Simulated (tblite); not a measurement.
# Frequency calculation of C6H11NO2Si

System: C6H11NO2Si.
Method: GFN2-xTB harmonic vibrations, gas phase (tblite 0.8.0).

It belongs to a series of runs on one base structure; here: H on C replaced by cPr.

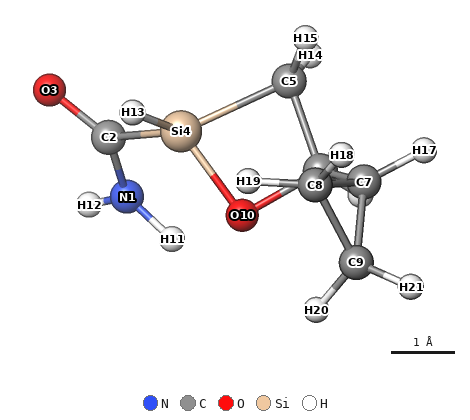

The structure (ball-and-stick view, seen at a tilt; atoms are numbered from 1 in the order of the input).

**Input**
```
{"job": {"kind": "ir", "xc": "GFN2-xTB", "basis": "xTB"}, "charge": 0, "multiplicity": 1}
N      3.460679    -0.589672    -0.772614
C      3.075315    -0.171272     0.451947
O      3.862836    -0.033256     1.367105
Si     1.209334     0.189257     0.676860
C     -0.081232    -1.197439     0.889610
C     -0.593072    -0.708627    -0.474928
C     -1.972796    -0.105935    -0.428247
C     -2.197055     1.260258     0.141451
C     -2.334191     1.032101    -1.332656
O      0.421685     0.261049    -0.786633
H      2.810180    -0.595860    -1.538471
H      4.439963    -0.746238    -0.961074
H      1.024694     1.353867     1.538357
H      0.261605    -2.227317     0.878566
H     -0.807801    -1.073956     1.685209
H     -0.561594    -1.481598    -1.251000
H     -2.731240    -0.856635    -0.237068
H     -3.089426     1.430397     0.724740
H     -1.336235     1.811843     0.484015
H     -1.552342     1.416431    -1.968551
H     -3.318229     1.049546    -1.776140
```

The first line tells a small driver script what to run in tblite; the rest is the geometry in Å.

Command:
```bash
OMP_NUM_THREADS=1 python <driver script> task.json out
```

**The program's output**
```
mode    cm-1     km/mol
  1      36.4      8.15
  2      57.3      1.80
  3      63.7      0.86
  4      73.9      4.19
  5     134.0      6.54
  6     203.5      6.51
  7     250.6      4.47
  8     309.7      1.75
  9     377.0    145.42
 10     380.9     21.10
 11     426.4     18.95
 12     441.3     30.36
 13     506.3      6.59
 14     570.8    100.99
 15     601.1     43.76
 16     627.7      3.38
 17     658.5      5.91
 18     689.8     65.60
 19     730.5    102.83
 20     761.0    168.03
 21     799.0     11.04
 22     819.0     28.64
 23     859.2     12.51
 24     880.4    149.24
 25     968.2     49.00
 26     982.1      8.56
 27    1009.8     21.20
 28    1039.3     20.15
 29    1061.4     12.11
 30    1072.9      0.38
 31    1081.0      0.55
 32    1088.6      1.52
 33    1102.4      1.88
 34    1131.9      3.16
 35    1154.8      0.85
 36    1168.8     18.34
 37    1238.7      9.89
 38    1252.9      5.18
 39    1270.8     95.80
 40    1311.3     16.45
 41    1386.2      1.14
 42    1427.6      0.05
 43    1446.6     82.69
 44    1454.6      4.16
 45    1488.6      1.14
 46    1717.9    424.40
 47    2290.7    281.86
 48    2904.5     67.44
 49    3026.5     25.44
 50    3035.5     27.02
 51    3040.3     25.12
 52    3086.1     24.96
 53    3089.9     28.44
 54    3107.3      9.26
 55    3120.6     50.91
 56    3423.2      4.79
 57    3519.6     11.01
```

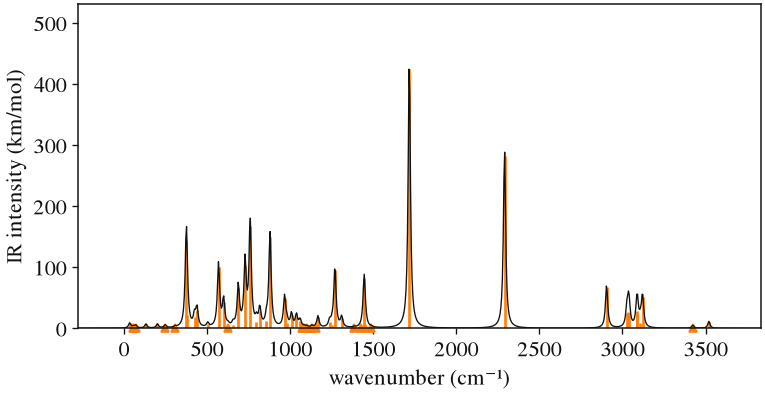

Harmonic infrared spectrum, unscaled: sticks (degenerate modes added up, dark ones marked on the axis) with a Lorentzian envelope of 16 cm⁻¹ full width, scaled to the tallest stick. 57 modes from 36 to 3520 cm⁻¹, none imaginary. The strongest line is at 1718 cm⁻¹ (424 km/mol).

**Key numbers**

- outcome: converged
- total energy: −849.8145 eV
- zero-point energy: 102.5840 kcal/mol
- hardware: 1 CPU thread, shared host
- wall time: 1 s
- peak memory: 0.18 GiB

Hardware: one thread of Arm Neoverse V1. The machine was shared with other jobs.
